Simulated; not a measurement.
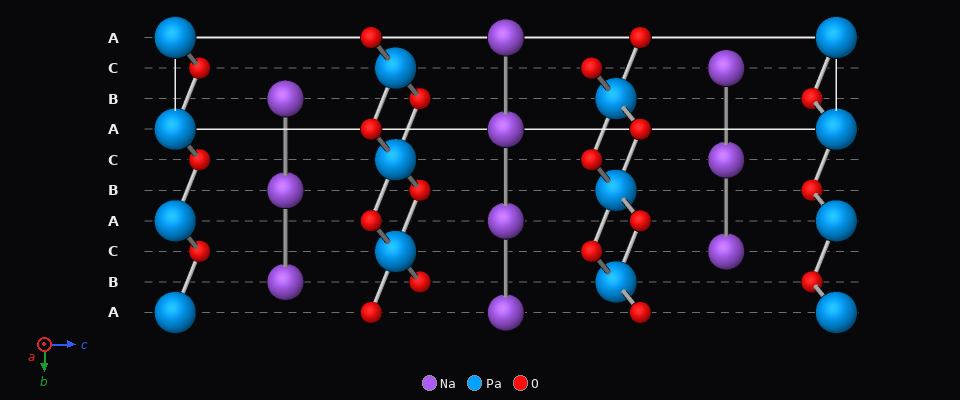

The picture looks along a close-packed row of the hexagonal mesh; c points to the right. The dashed lines mark the three columns A (0, 0), B (1/3, 2/3) and C (2/3, 1/3). The sequence starts with the first layer at or above the cell's origin.

NaPaO2. Coordinates: the end point of a relaxation at fixed volume with DFT PBEsol, scalar-relativistic, plane waves, PAW; the starting structure was generated, so it need not be a known form of this composition.

> Read off the stacking sequence over one period.

Pa(A) – O(C) – Na(B) – O(A) – Pa(C) – O(B) – Na(A) – O(C) – Pa(B) – O(A) – Na(C) – O(B) (twelve layers in 22.74 Å).

> How are the O layers alone stacked?

O layers alone: CABCAB, the cubic type.

> Which positions between or in the O layers do the other atoms fill?

Na: three octahedral sites; Pa: three octahedral sites in each hexagonal cell.

> What short polytype symbol fits?

Polytype symbol O3, Delmas's symbol (site of Na and number of slabs in the repeat).

Timing: a run of the PBEsol fixed-volume relaxation behind this (4 atoms in its input) needed 23 s of wall time on 4 threads of Arm Neoverse V1, with a peak memory of 0.71 GiB. The host was shared, and the program was a development build.
